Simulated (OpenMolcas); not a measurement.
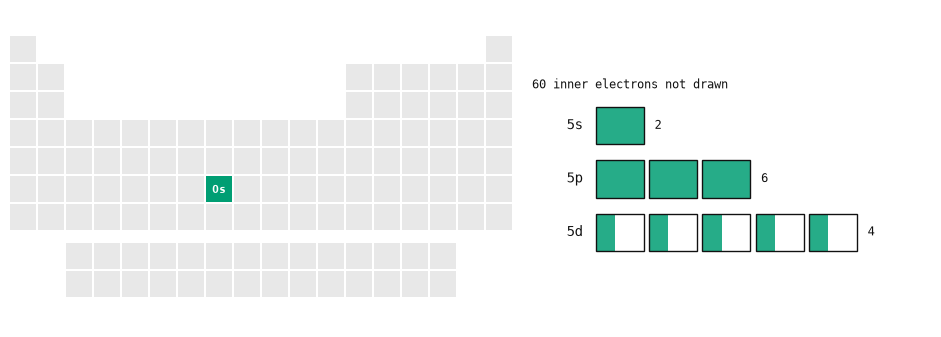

**Figure 1.** Left, the place of osmium in the periodic table; right, the outer shells of the leading configuration of the lowest level: a box for each of the 2l + 1 orbitals, shaded by the share of the shell that is filled, with the electron count at the right.

**Multiconfigurational calculation for Os⁴⁺ complex (part 1 of 2)**

- system: Os⁴⁺ with 6 ligands (OH; octahedron, 2.04 Å), neutralised by 6 outer point charges of +0.33 e, whose field is part of the energies.
- method: state-averaged CASSCF, active space 4 electrons in the shell 5d, basis ANO-RCC-VDZP on the metal and ANO-RCC-VDZP on the ligands, DKH2 scalar Hamiltonian, spin-orbit coupling by RASSI with atomic mean-field integrals (OpenMolcas)

Input file:
```
&GATEWAY
Coord
13

Os 0.0 0.0 0.0
O 2.040000 0.000000 0.000000
H 2.449940 0.879119 0.000000
O 0.000000 2.040000 0.000000
H 0.000000 2.449940 0.879119
O -2.040000 0.000000 0.000000
H -2.449940 -0.879119 0.000000
O 0.000000 -2.040000 0.000000
H 0.000000 -2.449940 -0.879119
O 0.000000 0.000000 2.040000
H 0.879119 0.000000 2.449940
O 0.000000 0.000000 -2.040000
H -0.879119 0.000000 -2.449940
Basis=Os.ANO-RCC-VDZP,H.ANO-RCC-VDZP,O.ANO-RCC-VDZP
Group=XYZ
NoMove
AngMom=0.0 0.0 0.0
AMFI
RICD
XField
3 Angstrom 0
5.040000 0.000000 0.000000 0.333333
0.000000 5.040000 0.000000 0.333333
0.000000 0.000000 5.040000 0.333333
&SEWARD
&RASSCF
FileOrb=start.orb
Symmetry=1
Spin=5
nActEl=4 0 0
Inactive=30 34
Ras2=5 0
CIRoot=5 5 1
SDav=5
CIMx=300
Iter=150 100
PrWF=0.3
OrbListing=Nothing
MaxOrb=0
LevShft=1.0
>>> COPY $Project.JobIph JOB001
&RASSCF
FileOrb=start.orb
Symmetry=1
Spin=3
nActEl=4 0 0
Inactive=30 34
Ras2=5 0
CIRoot=45 45 1
SDav=45
CIMx=300
Iter=150 100
PrWF=0.3
OrbListing=Nothing
MaxOrb=0
LevShft=1.0
>>> COPY $Project.JobIph JOB002
&RASSCF
FileOrb=start.orb
Symmetry=1
Spin=1
nActEl=4 0 0
Inactive=30 34
Ras2=5 0
CIRoot=50 50 1
SDav=50
CIMx=300
Iter=150 100
PrWF=0.3
OrbListing=Nothing
MaxOrb=0
LevShft=1.0
>>> COPY $Project.JobIph JOB003
&RASSI
NrOfJobIphs=3 5 45 50
1 2 3 4 5
1 2 3 4 5 6 7 8 9 10 11 12 13 14 15 16 17 18 19 20 21 22 23 24 25 26 27
28 29 30 31 32 33 34 35 36 37 38 39 40 41 42 43 44 45
1 2 3 4 5 6 7 8 9 10 11 12 13 14 15 16 17 18 19 20 21 22 23 24 25 26 27
28 29 30 31 32 33 34 35 36 37 38 39 40 41 42 43 44 45 46 47 48 49 50
IphNames
JOB001
JOB002
JOB003
EJob
SpinOrbit
DIPRint=1.0
SOCoupling=1000.0
Subsets=2
Property=9
'ANGMOM' 1 'ANGMOM' 2 'ANGMOM' 3 'MLTPL  1' 1 'MLTPL  1' 2 'MLTPL  1' 3
'AMFI' 1 'AMFI' 2 'AMFI' 3
SOProperty=3
'ANGMOM' 1 'ANGMOM' 2 'ANGMOM' 3
```

The file start.orb holds starting orbitals from an earlier step. A driver script formed the levels outside the program, from RASSI's spin-orbit matrix and the active-space energies, averaged over the components of each term or state.

Hardware: 1 thread of Arm Neoverse V1, 24 GiB of memory available, shared host.

Run as:
```bash
OMP_NUM_THREADS=1 MOLCAS_MEM=2457 MOLCAS_PROJECT=a pymolcas a.inp > a.log  # once for each step of the input, in one work folder
```

Log (extracts):
```
--- SEWARD ---
Basis set label: OS.ANO-RCC...7S6P4D2F1G.

      Electronic valence basis set:
      ------------------
      Associated Effective Charge  76.000000 au
      Associated Actual Charge     76.000000 au
      Nuclear Model: Point charge

      Shell  nPrim  nBasis  Cartesian Spherical Contaminant
         s      24       7        X
         p      21       6        X
         d      15       4                 X
         f      11       2                 X
         g       4       1                 X
                  Relativistic Douglas-Kroll-Hess integrals:
                    - DKH order of Hamiltonian: 2
                    - DKH order of Properties : 0
                  Atomic mean-field integrals
--- RASSCF ---
Wave function specifications:
      -----------------------------

      Number of closed shell electrons         128
      Number of electrons in active shells       4
      Max number of holes in RAS1 space          0
      Max nr of electrons in RAS3 space          0
      Number of inactive orbitals               64
      Number of active orbitals                  5
      Number of secondary orbitals             113
      Spin quantum number                      2.0
      State symmetry                             1
Orbital specifications:
      -----------------------

      Symmetry species                           1   2
                                                ag  au
      Frozen orbitals                            0   0
      Inactive orbitals                         30  34
      Active orbitals                            5   0
      RAS1 orbitals                              0   0
      RAS2 orbitals                              5   0
      RAS3 orbitals                              0   0
      Secondary orbitals                        58  55
      Deleted orbitals                           0   0
      Number of basis functions                 93  89
      Number of CSFs                             5
      Number of root(s) required                 5
      Iter CI   SX   CI       RASSCF       Energy    max ROT     max BLB   max BLB  Level Ln srch  Step   QN
          iter iter root      energy       change     param      element    value   shift minimum  type update
 Nr of preliminary CI iterations:   1
      Total energies have been shifted. Add               -17000.00 au
        1   1   11    0  -690.32941884    0.00E+00  -8.87E-02   33  48 1  2.17E-01*  1.03   0.00    SX    NO
        2   1   12    0  -690.81067190   -4.81E-01* -6.40E-02   13  38 2 -1.12E-01*  0.82   0.00    SX    NO
        3   1   12    0  -690.93647511   -1.26E-01* -3.76E-02   29  33 1 -5.57E-02*  0.73   0.00    SX    NO
        4   1   12    0  -690.96980719   -3.33E-02* -1.86E-02   29  33 1 -2.71E-02*  0.68   0.00    SX    NO
        5   1   11    0  -690.98061094   -1.08E-02* -1.65E-02   29  33 1 -1.71E-02*  0.68   2.00    LS   YES
        6   1   11    0  -690.98414532   -3.53E-03* -1.31E-02   13  38 2  4.61E-02*  0.68   1.13    QN   YES
        7   1   11    0  -690.98649178   -2.35E-03*  2.28E-03   13  38 2 -9.57E-03*  0.69   0.89    QN   YES
        8   1   10    0  -690.98683105   -3.39E-04*  1.34E-03   29  48 2  2.22E-03*  0.68   1.59    LS   YES
        9   1   10    0  -690.98688572   -5.47E-05* -1.51E-03   13  38 2  2.74E-03*  0.68   1.01    QN   YES
       10   1   10    0  -690.98694981   -6.41E-05* -1.19E-03    9  47 2  1.30E-03*  0.68   1.79    LS   YES
       11   1    9    0  -690.98696539   -1.56E-05* -5.09E-04   19  47 2  1.44E-03*  0.68   1.01    QN   YES
       12   1    9    0  -690.98697844   -1.30E-05* -4.44E-04   17  45 2  6.24E-04*  0.68   1.88    LS   YES
       13   1    9    0  -690.98698208   -3.64E-06*  3.22E-04    9  47 2 -9.65E-04*  0.68   1.00    QN   YES
       14   1    8    0  -690.98698392   -1.84E-06*  3.25E-04   19  47 2 -1.85E-04*  0.68   1.44    QN   YES
       15   1    7    0  -690.98698445   -5.30E-07*  1.47E-04    9  47 2  1.35E-04*  0.68   1.28    QN   YES
       16   1    7    0  -690.98698455   -9.41E-08* -6.57E-05    9  47 2  6.71E-05   0.68   1.41    QN   YES
       17   1    6    0  -690.98698457   -2.26E-08*  1.51E-05   19  47 2  1.58E-05   0.68   1.28    QN   YES
       18   1    5    0  -690.98698457   -3.83E-09  -8.61E-06    9  47 2 -8.76E-06   0.68   1.34    QN   YES
      Convergence after 18 iterations
       19   1    5    0  -690.98698457   -8.88E-10  -8.61E-06    9  47 2 -4.52E-06   0.68   1.34    QN   YES
      Natural orbitals and occupation numbers for root  1
      sym 1:   1.000000   0.000000   1.000000   1.000000   1.000000
      Natural orbitals and occupation numbers for root  2
      sym 1:   1.000000   1.000000   0.000000   1.000000   1.000000
      Natural orbitals and occupation numbers for root  3
      sym 1:   0.000000   1.000000   1.000000   1.000000   1.000000
::    RASSCF root number  1 Total energy: -17691.08047890
::    RASSCF root number  2 Total energy: -17691.08047890
::    RASSCF root number  3 Total energy: -17690.92584601
::    RASSCF root number  4 Total energy: -17690.92405953
::    RASSCF root number  5 Total energy: -17690.92405953
--- RASSCF ---
Wave function specifications:
      -----------------------------

      Number of closed shell electrons         128
      Number of electrons in active shells       4
      Max number of holes in RAS1 space          0
      Max nr of electrons in RAS3 space          0
      Number of inactive orbitals               64
      Number of active orbitals                  5
      Number of secondary orbitals             113
      Spin quantum number                      1.0
      State symmetry                             1
Orbital specifications:
      -----------------------

      Symmetry species                           1   2
                                                ag  au
      Frozen orbitals                            0   0
      Inactive orbitals                         30  34
      Active orbitals                            5   0
      RAS1 orbitals                              0   0
      RAS2 orbitals                              5   0
      RAS3 orbitals                              0   0
      Secondary orbitals                        58  55
      Deleted orbitals                           0   0
      Number of basis functions                 93  89
      Number of CSFs                            45
      Number of root(s) required                45
      Iter CI   SX   CI       RASSCF       Energy    max ROT     max BLB   max BLB  Level Ln srch  Step   QN
          iter iter root      energy       change     param      element    value   shift minimum  type update
 Nr of preliminary CI iterations:   1
      Total energies have been shifted. Add               -17000.00 au
        1   1   14    0  -690.89283231    0.00E+00  -6.64E-03   31  46 1 -9.89E-03*  0.65   0.00    SX    NO
        2   1   13    0  -690.89394440   -1.11E-03*  3.07E-03   31  46 1 -4.31E-03*  0.65   0.00    SX    NO
        3   1   12    0  -690.89431876   -3.74E-04* -1.92E-03   27  31 1 -2.51E-03*  0.65   0.00    SX    NO
        4   1   12    0  -690.89446726   -1.49E-04*  1.31E-03   27  31 1 -1.69E-03*  0.65   0.00    SX    NO
        5   1   11    0  -690.89453268   -6.54E-05*  1.92E-03   29  34 1  1.10E-03*  0.65   2.50    LS   YES
        6   1   11    0  -690.89458195   -4.93E-05*  1.31E-03   13  36 2 -1.39E-03*  0.65   1.38    QN   YES
        7   1   11    0  -690.89459302   -1.11E-05* -5.50E-04   13  36 2  9.43E-04*  0.65   0.95    QN   YES
        8   1   10    0  -690.89459642   -3.40E-06* -3.62E-04   26  33 1 -2.16E-04*  0.65   1.46    QN   YES
        9   1    9    0  -690.89459783   -1.40E-06* -1.06E-04   13  36 2 -1.50E-04*  0.65   1.26    QN   YES
       10   1    8    0  -690.89459798   -1.57E-07* -3.07E-05   31  46 1 -3.56E-05   0.65   1.28    QN   YES
       11   1    8    0  -690.89459802   -3.29E-08* -2.25E-05   22  32 1  2.11E-05   0.65   1.59    QN   YES
       12   1    7    0  -690.89459803   -1.22E-08* -9.55E-06   13  36 2  1.32E-05   0.65   1.24    QN   YES
       13   1    6    0  -690.89459803   -1.66E-09  -4.15E-06   27  45 1  5.28E-06   0.65   2.50    QN   YES
      Convergence after 13 iterations
       14   1    6    0  -690.89459803   -5.71E-10  -4.15E-06   27  45 1  2.50E-06   0.65   2.50    QN   YES
      Natural orbitals and occupation numbers for root  1
      sym 1:   1.989487   1.000133   0.005124   0.005124   1.000133
      Natural orbitals and occupation numbers for root  2
      sym 1:   1.000961   1.988600   0.004086   0.007139   0.999214
      Natural orbitals and occupation numbers for root  3
      sym 1:   0.997924   1.002248   0.007704   0.003526   1.988599
::    RASSCF root number  1 Total energy: -17691.15191181
::    RASSCF root number  2 Total energy: -17691.15082893
::    RASSCF root number  3 Total energy: -17691.15082893
::    RASSCF root number  4 Total energy: -17691.01735497
::    RASSCF root number  5 Total energy: -17691.01735497
::    RASSCF root number  6 Total energy: -17691.00906590
::    RASSCF root number  7 Total energy: -17691.00835525
::    RASSCF root number  8 Total energy: -17691.00835525
::    RASSCF root number  9 Total energy: -17691.00554400
::    RASSCF root number 10 Total energy: -17691.00467748
::    RASSCF root number 11 Total energy: -17691.00467748
::    RASSCF root number 12 Total energy: -17691.00096575
::    RASSCF root number 13 Total energy: -17690.99543555
::    RASSCF root number 14 Total energy: -17690.99067120
::    RASSCF root number 15 Total energy: -17690.99067120
::    RASSCF root number 16 Total energy: -17690.94581487
::    RASSCF root number 17 Total energy: -17690.94581487
::    RASSCF root number 18 Total energy: -17690.94441885
::    RASSCF root number 19 Total energy: -17690.94340340
::    RASSCF root number 20 Total energy: -17690.94268885
::    RASSCF root number 21 Total energy: -17690.94268885
::    RASSCF root number 22 Total energy: -17690.86294640
::    RASSCF root number 23 Total energy: -17690.86294640
::    RASSCF root number 24 Total energy: -17690.86271915
::    RASSCF root number 25 Total energy: -17690.86053114
::    RASSCF root number 26 Total energy: -17690.85967496
::    RASSCF root number 27 Total energy: -17690.85967496
::    RASSCF root number 28 Total energy: -17690.84410145
::    RASSCF root number 29 Total energy: -17690.84410145
::    RASSCF root number 30 Total energy: -17690.84135359
--- RASSCF ---
Wave function specifications:
      -----------------------------

      Number of closed shell electrons         128
      Number of electrons in active shells       4
      Max number of holes in RAS1 space          0
      Max nr of electrons in RAS3 space          0
      Number of inactive orbitals               64
      Number of active orbitals                  5
      Number of secondary orbitals             113
      Spin quantum number                      0.0
      State symmetry                             1
Orbital specifications:
      -----------------------

      Symmetry species                           1   2
                                                ag  au
      Frozen orbitals                            0   0
      Inactive orbitals                         30  34
      Active orbitals                            5   0
      RAS1 orbitals                              0   0
      RAS2 orbitals                              5   0
      RAS3 orbitals                              0   0
      Secondary orbitals                        58  55
      Deleted orbitals                           0   0
      Number of basis functions                 93  89
      Number of CSFs                            50
      Number of root(s) required                50
      Iter CI   SX   CI       RASSCF       Energy    max ROT     max BLB   max BLB  Level Ln srch  Step   QN
          iter iter root      energy       change     param      element    value   shift minimum  type update
 Nr of preliminary CI iterations:   1
      Total energies have been shifted. Add               -17000.00 au
        1   1   12    0  -690.84930979    0.00E+00  -3.03E-03   35  47 1 -4.44E-03*  0.64   0.00    SX    NO
        2   1   12    0  -690.84959536   -2.86E-04*  1.63E-03   35  47 1 -1.93E-03*  0.64   0.00    SX    NO
        3   1   11    0  -690.84969538   -1.00E-04*  1.26E-03   33  48 1 -1.29E-03*  0.64   0.00    SX    NO
        4   1   11    0  -690.84973737   -4.20E-05*  8.94E-04   33  48 1 -8.28E-04*  0.64   0.00    SX    NO
        5   1   10    0  -690.84975713   -1.98E-05*  1.33E-03   33  48 1 -6.51E-04*  0.64   2.50    LS   YES
        6   1   10    0  -690.84977341   -1.63E-05*  1.16E-03   13  36 2 -6.46E-04*  0.64   1.54    QN   YES
        7   1   10    0  -690.84977808   -4.66E-06* -3.83E-04   13  36 2  4.94E-04*  0.64   1.00    QN   YES
        8   1    9    0  -690.84977922   -1.15E-06* -1.90E-04   26  33 1 -1.47E-04*  0.64   1.31    QN   YES
        9   1    9    0  -690.84977972   -4.96E-07* -7.42E-05   13  36 2 -8.78E-05   0.64   1.35    QN   YES
       10   1    7    0  -690.84977978   -6.54E-08*  1.63E-05   24  45 1  2.04E-05   0.64   1.19    QN   YES
       11   1    7    0  -690.84977979   -1.05E-08*  1.89E-05   23  33 1 -1.58E-05   0.64   1.86    QN   YES
       12   1    6    0  -690.84977980   -5.03E-09   5.34E-06   13  36 2  5.58E-06   0.64   1.17    QN   YES
      Convergence after 12 iterations
       13   1    6    0  -690.84977980   -5.68E-10   5.34E-06   27  45 1  3.09E-06   0.64   1.17    QN   YES
      Natural orbitals and occupation numbers for root  1
      sym 1:   0.962352   1.039127   0.003551   0.019109   1.975861
      Natural orbitals and occupation numbers for root  2
      sym 1:   1.965111   0.894902   0.018355   0.004743   1.116889
      Natural orbitals and occupation numbers for root  3
      sym 1:   1.609796   0.752008   0.014200   0.014200   1.609796
::    RASSCF root number  1 Total energy: -17691.11205761
::    RASSCF root number  2 Total energy: -17691.11205761
::    RASSCF root number  3 Total energy: -17691.11163227
::    RASSCF root number  4 Total energy: -17691.10586432
::    RASSCF root number  5 Total energy: -17691.10586432
::    RASSCF root number  6 Total energy: -17691.06053798
::    RASSCF root number  7 Total energy: -17690.98035394
::    RASSCF root number  8 Total energy: -17690.97989531
::    RASSCF root number  9 Total energy: -17690.97949450
::    RASSCF root number 10 Total energy: -17690.97949450
::    RASSCF root number 11 Total energy: -17690.97121789
::    RASSCF root number 12 Total energy: -17690.97015562
::    RASSCF root number 13 Total energy: -17690.97015562
::    RASSCF root number 14 Total energy: -17690.96534198
::    RASSCF root number 15 Total energy: -17690.96534198
::    RASSCF root number 16 Total energy: -17690.93594516
::    RASSCF root number 17 Total energy: -17690.91410069
::    RASSCF root number 18 Total energy: -17690.91410069
::    RASSCF root number 19 Total energy: -17690.91264469
::    RASSCF root number 20 Total energy: -17690.90544450
::    RASSCF root number 21 Total energy: -17690.90540078
::    RASSCF root number 22 Total energy: -17690.90540078
::    RASSCF root number 23 Total energy: -17690.83583967
::    RASSCF root number 24 Total energy: -17690.83540131
::    RASSCF root number 25 Total energy: -17690.83540131
::    RASSCF root number 26 Total energy: -17690.82902170
::    RASSCF root number 27 Total energy: -17690.82902170
::    RASSCF root number 28 Total energy: -17690.82390297
::    RASSCF root number 29 Total energy: -17690.80428053
::    RASSCF root number 30 Total energy: -17690.80428053
```

(Continued in part 2.) Outcome of the run: converged.

The OpenMolcas run behind this (13 atoms in its input) needed 1.7 min of wall time on one thread of Arm Neoverse V1. The machine was shared, so the time is rough.
